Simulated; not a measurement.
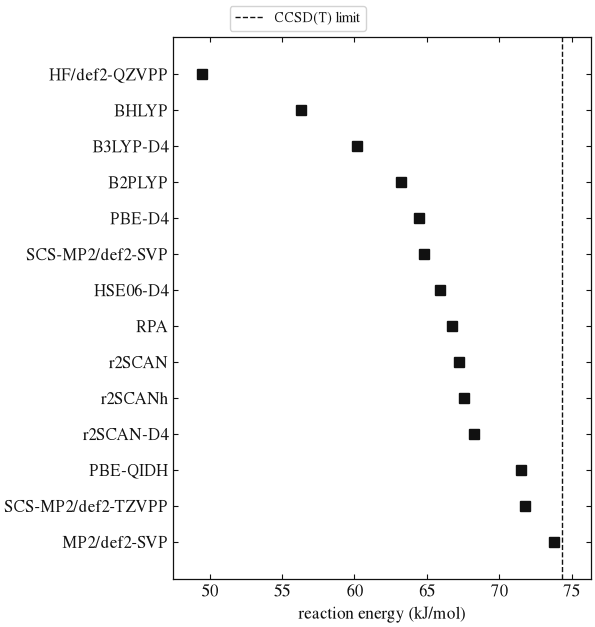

Electronic reaction energy of C₄H₉Cl (CC(C)(C)Cl) + AlH₂OCl ([OH][AlH][Cl]) → CH₄AlClO (C[O][AlH][Cl]) + C₃H₇Cl (CC(C)Cl) (SMILES in brackets) at several levels (functionals in def2-TZVPP unless a basis is named), isolated molecules at PBE0-D4 triple-zeta geometries, minima by their frequencies, no zero-point or thermal terms. The line is frozen-core CCSD(T) at the basis limit (MP2 extrapolated from triple and quadruple zeta, plus CCSD(T) less MP2 in a smaller set). B2PLYP, RPA and PBE-QIDH hold a correlation term that converges slowly with the basis, so part of the distance to the limit is basis error. No dispersion term is added to BHLYP, B2PLYP, r2SCAN, r2SCANh and PBE-QIDH. The distance of SCS-MP2/def2-SVP, SCS-MP2/def2-TZVPP and MP2/def2-SVP to the limit includes basis error.

> What do zero-point energy and temperature add?

Zero-point change 2.4 kJ/mol; at 298.15 K and 1 bar the CCSD(T) limit plus thermal terms gives an enthalpy of reaction of 77.8 and a free energy of 68.9 kJ/mol (harmonic PBE0-D4 modes, ideal gas).

> Give the values.

```
             level  kJ/mol  less CCSD(T) limit
     HF/def2-QZVPP    49.5               −24.9
             BHLYP    56.3               −18.0
          B3LYP-D4    60.2               −14.1
            B2PLYP    63.2               −11.1
            PBE-D4    64.5                −9.9
  SCS-MP2/def2-SVP    64.8                −9.6
          HSE06-D4    65.9                −8.4
               RPA    66.8                −7.6
            r2SCAN    67.2                −7.1
           r2SCANh    67.5                −6.8
         r2SCAN-D4    68.3                −6.1
          PBE-QIDH    71.5                −2.9
SCS-MP2/def2-TZVPP    71.8                −2.6
      MP2/def2-SVP    73.8                −0.6
     CCSD(T) limit    74.4                 0.0
```

Caveats: one conformer of each flexible molecule.
